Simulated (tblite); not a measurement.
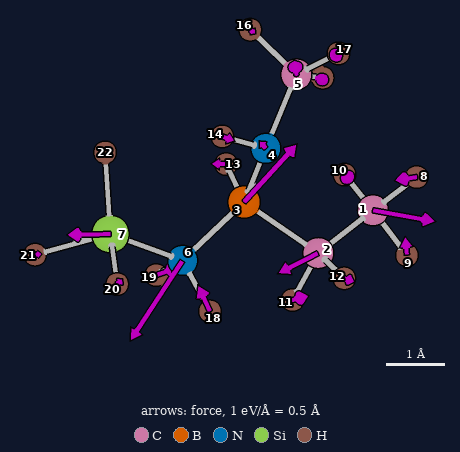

Starting geometry of C$_{3}$H$_{15}$BN$_{2}$Si with the computed forces as purple arrows. Style: ball-and-stick. Shown at a tilt.

Computed with GFN2-xTB geometry optimisation, gas phase (tblite). 

### What follows when this structure is relaxed?

It isn't relaxed: the largest force vector, on an N atom, is 3.39 eV/Å. The final displacements have little in common with the starting forces (cosine between the two patterns 0.09). Over 218 geometry steps the energy falls by 1.947 eV. An H atom moves most after the best rigid fit: 1.59 Å. Largest moves by element: H 1.59 Å, Si 0.88 Å, C 0.72 Å, N 0.52 Å, B 0.49 Å. Among the contacts that change: N–Si 3.084 → 2.013 Å, B–N 1.493 → 1.586 Å, N–Si 1.755 → 1.848 Å, B–N 1.518 → 1.577 Å. New bonds form: N–Si (3.08 → 2.01 Å). Among the angles between lasting bonds that change: N–B–N 116.6° → 95.7°, B–N–Si 117.0° → 97.9°, H–Si–H 113.2° → 130.5°. Among other motions, torsion angles change about B–N by about 30°.

Timing: the GFN2-xTB geometry optimisation behind this (22 atoms in its input) took 7.3 s (wall time) on one thread of Intel Xeon at 2.5 GHz, with a peak memory of 0.18 GiB. The host was shared with other jobs.
